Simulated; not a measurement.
**Single-point calculation, with input and output: BN$_{2}$H$_{5}$ (charge −1)**

The run: single-point calculation of BN$_{2}$H$_{5}$, charge −1, multiplicity 2. Method and program: LC-wPBE/aug-cc-pVDZ, UKS.

The geometry is that of the parent species in another charge or spin state. The geometry comes from this level: PBE0-D4/def2-TZVP.

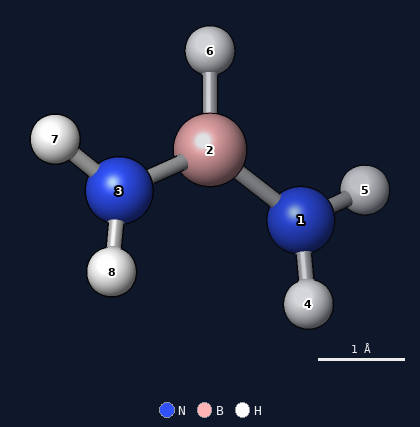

Fig. 1: The input geometry (ball-and-stick view, seen at a tilt; atoms are numbered from 1 in the order of the input).

Input file:
```yaml
crystal:
  periodic: [false, false, false]
  atoms:
    - {symbol: "N", position_ang: [-0.971000, 0.516500, -0.581100]}
    - {symbol: B, position_ang: [0.194200, 0.386600, 0.200500]}
    - {symbol: N, position_ang: [0.848200, -0.845200, 0.401400]}
    - {symbol: H, position_ang: [-1.426800, -0.244500, -1.053400]}
    - {symbol: H, position_ang: [-1.423900, 1.400900, -0.713700]}
    - {symbol: H, position_ang: [0.649700, 1.368600, 0.718000]}
    - {symbol: H, position_ang: [1.676700, -0.919800, 0.960900]}
    - {symbol: H, position_ang: [0.545000, -1.720300, 0.011600]}
basis:
  gaussian: {orbitals: aug-cc-pVDZ}
hamiltonian: {xc: {name: LC-wPBE, parameters: {omega: 0.7/bohr}}}
magnetization: {spin_polarized: true, initial_magnetization: 1}
total_charge: -1
```

Machine: 1 thread of Arm Neoverse V1, 24 GiB of memory available, shared host.

Launched with:
```bash
dft run run.yaml --threads 1 --pin off --max-ram 3480MiB --events-out events.jsonl --progress --plain --runs-dir runs
```

What the program printed:
```
Functional definition: LC-wPBE
  name "LC-wPBE"
  parameter omega = 0.4/bohr
  exchange = pbe_x_sr(omega) + exact_x_lr(omega)
  correlation = pbe_c
  with omega = 0.7/bohr from the input
991 factors; their error is unknown
763 factors; integrals over basis functions are off by at most 1.9e-5 eV
mean field evaluation 1: about -3735.5353 eV, gradient 2.0e1 eV
mean field evaluation 2: about -3737.3569 eV, gradient 1.1e1 eV
mean field evaluation 4: about -3737.9575 eV, gradient 3.9e-1 eV
mean field evaluation 8: about -3737.9827 eV, gradient 1.3e-1 eV
mean field evaluation 16: about -3737.9600 eV, gradient 2.8e-3 eV
mean field evaluation 32: about -3737.9016 eV, gradient 8.0e-1 eV
mean field -3737.95995970 eV, -137.3674948388 hartree, gradient 1.0e-5 eV, S^2 0.750063; 6 other end points of the search recorded, 0 dependent functions left out
reference -3737.95995970 eV, -137.3674948389 hartree; 13, 12 occupied and 101, 102 virtual orbitals, 991 factors
Total energy: -3737.95995970 eV, -137.3674948389 hartree
```

Results in brief:

- outcome: converged
- total energy: −137.367495 hartree
- basis functions: 114
- ⟨S²⟩: 0.750
- SCF solution under orbital rotations: stable
- wall time: 17 s
- peak memory: 0.33 GiB
